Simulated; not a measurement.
TiF$_{4}$ (charge −1): geometry relaxation

The run: geometry relaxation of TiF$_{4}$, charge −1, multiplicity 2. Method and program: wB97X-V/def2-SVP, UKS.

The geometry comes from this level: PBE0-D4/def2-TZVP. Figures and captions count atoms from 1; the log counts them from 0 in places.

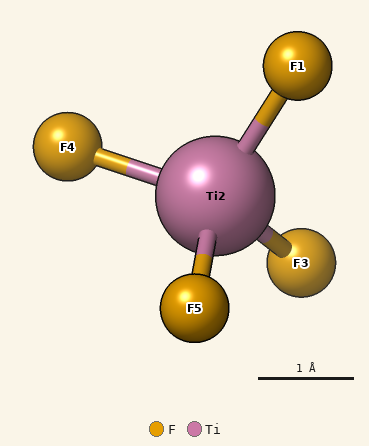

Fig. 1: The input geometry (ball-and-stick view, seen at a tilt; atoms are numbered from 1 in the order of the input). Sticks mark near contacts.

### Key numbers

| quantity | value |
| --- | --- |
| outcome | converged |
| total energy | −1248.481061 hartree |
| basis functions | 87 |
| largest force | 0.001 eV/Å |
| ⟨S²⟩ | 0.751 |
| SCF solution under orbital rotations | stable |
| hardware | 1 thread of Arm Neoverse V2, 24 GiB of memory available, shared host |
| wall time | 9.5 min |
| peak memory | 0.48 GiB |

### Input
```yaml
crystal:
  periodic: [false, false, false]
  atoms:
    - {symbol: F, position_ang: [0.175050, -0.756690, 1.556510]}
    - {symbol: Ti, position_ang: [-0.000010, 0.000040, 0.000020]}
    - {symbol: F, position_ang: [-1.250130, 1.207040, 0.079520]}
    - {symbol: F, position_ang: [-0.427660, -1.200750, -1.183680]}
    - {symbol: F, position_ang: [1.502740, 0.750380, -0.452370]}
basis:
  gaussian:
    orbitals: def2-SVP
total_charge: -1
magnetization:
  spin_polarized: true
  initial_magnetization: 1
hamiltonian:
  xc: {name: wB97X-V}
relax: {}
```

Launched with:
```bash
dft run run.yaml --threads 1 --pin off --max-ram 3480MiB --events-out events.jsonl --progress --plain --runs-dir runs
```

### The program's output
```
The last accepted step is kept in runs//last_step.txt (removed where the run ends without a failure and the disk answers)
Functional definition: wB97X-V
  name "wB97X-V"
  parameter omega = 0.3/bohr
  parameter cx = 0.167
  parameter cx1 = 0.603
  parameter cx2 = 1.194
  parameter css0 = 0.556
  parameter css1 = -0.257
  parameter cos0 = 1.219
  parameter cos1 = -1.850
  parameter b = 6.0
  parameter c = 0.01
  exchange = spin_sum(e_x_unif_sr(omega)*poly(b97_u_x, 1 - cx, cx1, cx2)) + cx*exact_x_sr(omega) + exact_x_lr(omega)
  correlation = spin_sum(e_c_pw_same_spin*poly(b97_u_same, css0, css1))
      + integral(e_c_pw_opposite_spin*poly(b97_u_opposite, cos0, cos1)) + vv10(b, c)
952 factors; integrals over basis functions are off by at most 1.7e-4 eV
201 factors; integrals over basis functions are off by at most 7.1e-7 eV
mean field evaluation 1: about -33964.4399 eV, gradient 3.4e1 eV
mean field evaluation 2: about -33921.6399 eV, gradient 1.3e2 eV
mean field evaluation 4: about -33970.5577 eV, gradient 2.5e0 eV
mean field evaluation 8: about -33970.5702 eV, gradient 1.0e-1 eV
mean field evaluation 16: about -33972.1226 eV, gradient 9.9e-2 eV
mean field evaluation 32: about -33972.0176 eV, gradient 4.0e0 eV
mean field evaluation 64: about -33972.0503 eV, gradient 2.4e0 eV
mean field -33972.08743392 eV, -1248.4511860885 hartree, gradient 3.4e-7 eV, S^2 0.750995; 6 other end points of the search recorded, 0 dependent functions left out
the calculation of the forces begins
reference -33972.08742979 eV, -1248.4511859369 hartree; 30, 29 occupied and 57, 58 virtual orbitals, 952 factors
relax step   1: F+E_penalty+E_count = -33972.08743392 eV  Δ(F+E_penalty+E_count) = +0.000e0 eV  max|allowed force component| = 3.390e0 eV/Å  Δτ_max = 0.0000 Å  (416 SCF iters, accepted)
these checks for a lower state are left out or cut short: starts, cluster_reference, orbital_swaps, neighbouring_geometries, increment
952 factors; integrals over basis functions are off by at most 1.1e-4 eV
201 factors; integrals over basis functions are off by at most 7.2e-7 eV
mean field -33972.75355125 eV, -1248.4756654489 hartree, gradient 3.5e-7 eV, S^2 0.751094; 1 other end points of the search recorded, 0 dependent functions left out
[... from here on the field's lines of each further geometry are left out, up to the last ...]
relax step   2: F+E_penalty+E_count = -33972.75355125 eV  Δ(F+E_penalty+E_count) = -6.661e-1 eV  max|allowed force component| = 1.021e0 eV/Å  Δτ_max = 0.0830 Å  (130 SCF iters, accepted)
relax step   3: F+E_penalty+E_count = -33972.85275405 eV  Δ(F+E_penalty+E_count) = -9.920e-2 eV  max|allowed force component| = 7.528e-3 eV/Å  Δτ_max = 0.0783 Å  (66 SCF iters, accepted)
relax step   4: F+E_penalty+E_count = -33972.85384793 eV  Δ(F+E_penalty+E_count) = -1.094e-3 eV  max|allowed force component| = 2.302e-2 eV/Å  Δτ_max = 0.0200 Å  (122 SCF iters, accepted)
relax step   5: F+E_penalty+E_count = -33972.85701951 eV  Δ(F+E_penalty+E_count) = -3.172e-3 eV  max|allowed force component| = 4.964e-2 eV/Å  Δτ_max = 0.0202 Å  (122 SCF iters, accepted)
relax step   6: F+E_penalty+E_count = -33972.86958708 eV  Δ(F+E_penalty+E_count) = -1.257e-2 eV  max|allowed force component| = 1.113e-1 eV/Å  Δτ_max = 0.0451 Å  (71 SCF iters, accepted)
relax step   7: F+E_penalty+E_count = -33972.88192834 eV  Δ(F+E_penalty+E_count) = -1.234e-2 eV  max|allowed force component| = 8.640e-2 eV/Å  Δτ_max = 0.0333 Å  (70 SCF iters, accepted)
relax step   8: F+E_penalty+E_count = -33972.85342056 eV  Δ(F+E_penalty+E_count) = +2.851e-2 eV  max|allowed force component| = 3.018e-1 eV/Å  Δτ_max = 0.1959 Å  (58 SCF iters, rejected (line search))
relax step   9: F+E_penalty+E_count = -33972.89833325 eV  Δ(F+E_penalty+E_count) = -1.640e-2 eV  max|allowed force component| = 5.067e-2 eV/Å  Δτ_max = 0.0636 Å  (119 SCF iters, accepted)
relax step  10: F+E_penalty+E_count = -33972.90033524 eV  Δ(F+E_penalty+E_count) = -2.002e-3 eV  max|allowed force component| = 1.679e-2 eV/Å  Δτ_max = 0.0248 Å  (65 SCF iters, accepted)
the calculation of the forces begins
reference -33972.90037659 eV, -1248.4810611806 hartree; 30, 29 occupied and 57, 58 virtual orbitals, 952 factors
relax step  11: F+E_penalty+E_count = -33972.90038075 eV  Δ(F+E_penalty+E_count) = -4.551e-5 eV  max|allowed force component| = 1.056e-3 eV/Å  Δτ_max = 0.0025 Å  (57 SCF iters, accepted)
952 factors; integrals over basis functions are off by at most 1.2e-4 eV
201 factors; integrals over basis functions are off by at most 5.9e-7 eV
mean field evaluation 192: about -33972.8974 eV, gradient 2.8e-1 eV
```

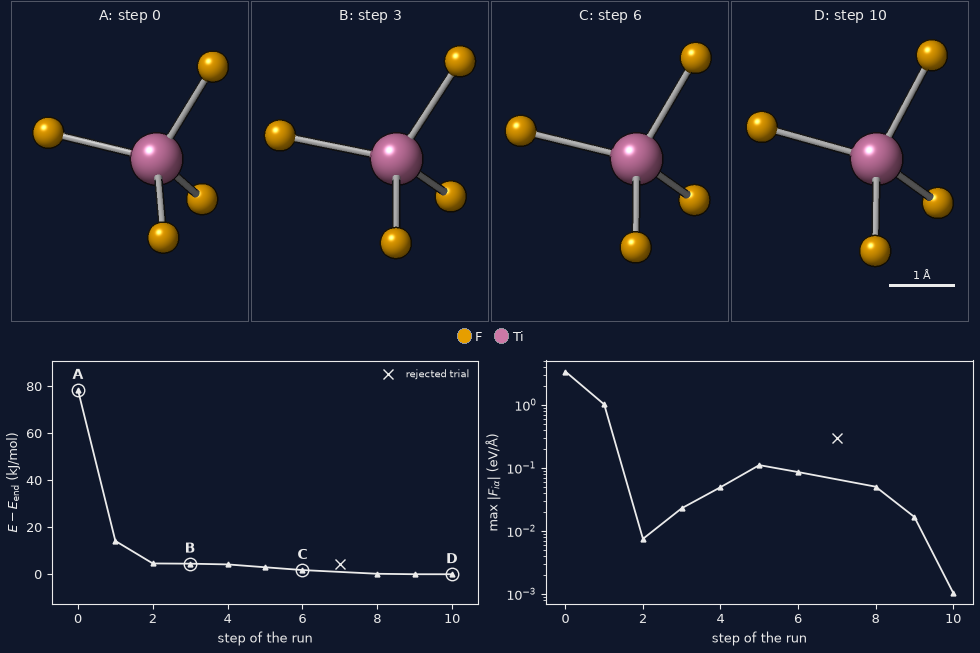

Fig. 2: Frames of the relaxation (ball-and-stick view, seen at a tilt) above the curves, on which the letters mark them (the first geometry is step 0 here and step 1 in the log).

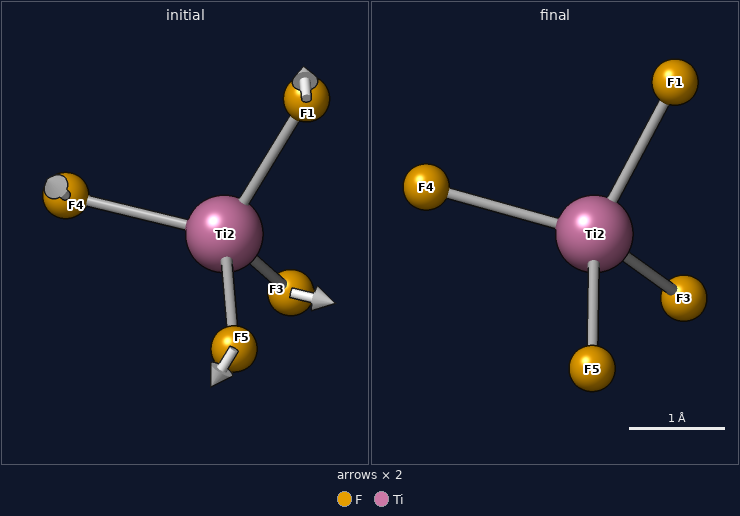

Fig. 3: Before (left) and after (right) the relaxation, at one scale (ball-and-stick view, seen at a tilt). The white arrows give the displacements, magnified 2 times. After 10 geometry steps the energy has fallen by 78.4 kJ/mol. The largest force component goes from 3.4 to 0.0011 eV/Å. The line search rejected the trial step at point 7 (counted from 0) and went back. The largest moves after the best rigid fit, 0.25 Å, are those of F1, F3, F4 and F5. Ti stays in place. Distances before and after: F1–Ti2 1.740 → 1.838 Å. Among the angles that change: F1–Ti2–F5 109.5° → 124.4°, F1–Ti2–F3 109.5° → 102.6°. (Atoms are counted from 1 in the order of the input.)

```
mean field -33972.90038075 eV, -1248.4810613335 hartree, gradient 1.4e-5 eV, S^2 0.751122; 7 other end points of the search recorded, 0 dependent functions left out
the calculation of the forces begins
reference -33972.90037659 eV, -1248.4810611806 hartree; 30, 29 occupied and 57, 58 virtual orbitals, 952 factors
Total energy: -33972.90037659 eV, -1248.4810611806 hartree
Atom 0 at    -0.043458    -0.865374     1.621187 Å, force    -0.000534    -0.000543     0.001056 eV/Å
Atom 1 at    -0.000007     0.000002     0.000007 Å, force     0.000042     0.000014    -0.000061 eV/Å
Atom 2 at    -1.187025     1.380860     0.251419 Å, force    -0.000576     0.000990     0.000619 eV/Å
Atom 3 at    -0.245771    -1.375501    -1.194387 Å, force     0.000301    -0.001015    -0.000737 eV/Å
Atom 4 at     1.476250     0.860033    -0.678226 Å, force     0.000766     0.000555    -0.000876 eV/Å
Dipole moment:    -0.000009    -0.000003     0.000014 e Å
```

### Trajectory as extended XYZ (Å, eV, eV/Å), 11 frames, from step=1 to step=11
```
5
Properties=species:S:1:pos:R:3:forces:R:3 step=1 energy=-33972.08743
F     0.1751   -0.7567    1.5565    0.1391  -1.4086   3.3899
Ti    0.0000    0.0000    0.0000   -0.0001   0.0004   0.0000
F    -1.2501    1.2070    0.0795   -2.6764   2.4713   0.4716
F    -0.4277   -1.2007   -1.1837   -0.6384  -2.4593  -2.6532
F     1.5027    0.7504   -0.4524    3.1758   1.3962  -1.2083
5
Properties=species:S:1:pos:R:3:forces:R:3 step=2 energy=-33972.75355
F     0.1462   -0.7574    1.6343   -0.0398  -0.3437   1.0213
Ti    0.0000    0.0000    0.0000   -0.0001   0.0000   0.0000
F    -1.3055    1.2430    0.1298   -0.7908   0.6916   0.2428
F    -0.4036   -1.2366   -1.2545   -0.0935  -0.6885  -0.8248
F     1.5628    0.7510   -0.5096    0.9242   0.3405  -0.4393
5
Properties=species:S:1:pos:R:3:forces:R:3 step=3 energy=-33972.85275
F     0.0977   -0.7301    1.6894   -0.0052   0.0028   0.0060
Ti    0.0000    0.0000    0.0000   -0.0001   0.0000   0.0002
F    -1.3393    1.2502    0.2000   -0.0037   0.0010   0.0075
F    -0.3525   -1.2439   -1.3135    0.0055  -0.0010  -0.0065
F     1.5941    0.7238   -0.5760    0.0036  -0.0027  -0.0073
5
Properties=species:S:1:pos:R:3:forces:R:3 step=4 energy=-33972.85385
F     0.0841   -0.7438    1.6843   -0.0230  -0.0141  -0.0065
Ti    0.0000    0.0000    0.0000   -0.0001   0.0000   0.0002
F    -1.3257    1.2640    0.2052    0.0189   0.0159   0.0128
F    -0.3425   -1.2578   -1.3031    0.0192  -0.0160   0.0121
F     1.5841    0.7376   -0.5864   -0.0148   0.0143  -0.0186
5
Properties=species:S:1:pos:R:3:forces:R:3 step=5 energy=-33972.85702
F     0.0688   -0.7563    1.6799   -0.0341  -0.0279  -0.0326
Ti    0.0000    0.0000    0.0000    0.0000   0.0000   0.0000
F    -1.3124    1.2772    0.2126    0.0496   0.0214   0.0089
F    -0.3305   -1.2711   -1.2938    0.0277  -0.0217   0.0420
F     1.5740    0.7502   -0.5987   -0.0432   0.0282  -0.0183
5
Properties=species:S:1:pos:R:3:forces:R:3 step=6 energy=-33972.86959
F     0.0369   -0.7858    1.6682   -0.0464  -0.0372  -0.0946
Ti    0.0000    0.0000    0.0000    0.0002   0.0000  -0.0003
F    -1.2814    1.3072    0.2258    0.1113   0.0100  -0.0040
F    -0.3062   -1.3013   -1.2707    0.0403  -0.0105   0.1039
F     1.5508    0.7799   -0.6233   -0.1053   0.0377  -0.0050
5
Properties=species:S:1:pos:R:3:forces:R:3 step=7 energy=-33972.88193
F     0.0200   -0.8106    1.6539   -0.0521  -0.0501  -0.0598
Ti    0.0000    0.0000    0.0000    0.0000   0.0000   0.0000
F    -1.2558    1.3283    0.2268    0.0864   0.0357   0.0075
F    -0.2953   -1.3226   -1.2476    0.0409  -0.0362   0.0763
F     1.5311    0.8049   -0.6331   -0.0753   0.0505  -0.0240
5
Properties=species:S:1:pos:R:3:forces:R:3 step=8 energy=-33972.85342 accepted=F
F    -0.0971   -0.9488    1.5793    0.0555   0.2970  -0.0585
Ti    0.0000    0.0000    0.0000    0.0000  -0.0002   0.0000
F    -1.1075    1.4535    0.2540   -0.0441  -0.3018   0.0410
F    -0.2123   -1.4485   -1.1226    0.0216   0.3017  -0.0556
F     1.4169    0.9439   -0.7106   -0.0331  -0.2968   0.0731
5
Properties=species:S:1:pos:R:3:forces:R:3 step=9 energy=-33972.89833
F    -0.0264   -0.8486    1.6328   -0.0131  -0.0131  -0.0481
Ti    0.0000    0.0000    0.0000   -0.0001   0.0000   0.0002
F    -1.2084    1.3659    0.2465    0.0507  -0.0027  -0.0091
F    -0.2587   -1.3604   -1.2120    0.0118   0.0024   0.0500
F     1.4935    0.8431   -0.6672   -0.0492   0.0133   0.0070
5
Properties=species:S:1:pos:R:3:forces:R:3 step=10 energy=-33972.90033
F    -0.0411   -0.8647    1.6209   -0.0041  -0.0095   0.0168
Ti    0.0000    0.0000    0.0000    0.0000   0.0000   0.0000
F    -1.1880    1.3796    0.2495   -0.0106   0.0156   0.0056
F    -0.2479   -1.3742   -1.1945    0.0009  -0.0156  -0.0120
F     1.4769    0.8593   -0.6759    0.0138   0.0094  -0.0104
5
Properties=species:S:1:pos:R:3:forces:R:3 step=11 energy=-33972.90038
F    -0.0435   -0.8654    1.6212   -0.0005  -0.0005   0.0011
Ti    0.0000    0.0000    0.0000    0.0000   0.0000  -0.0001
F    -1.1870    1.3809    0.2514   -0.0006   0.0010   0.0006
F    -0.2458   -1.3755   -1.1944    0.0003  -0.0010  -0.0007
F     1.4763    0.8600   -0.6782    0.0008   0.0006  -0.0009
```

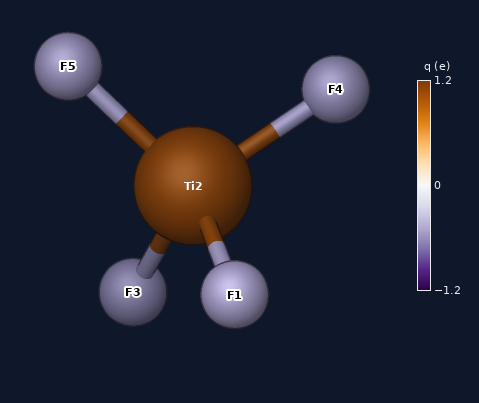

Fig. 4: Mulliken charges, as the colour of each atom (ball-and-stick view, seen at a tilt; atoms are numbered from 1 in the order of the input). By element: F −0.53 and Ti +1.11 e.
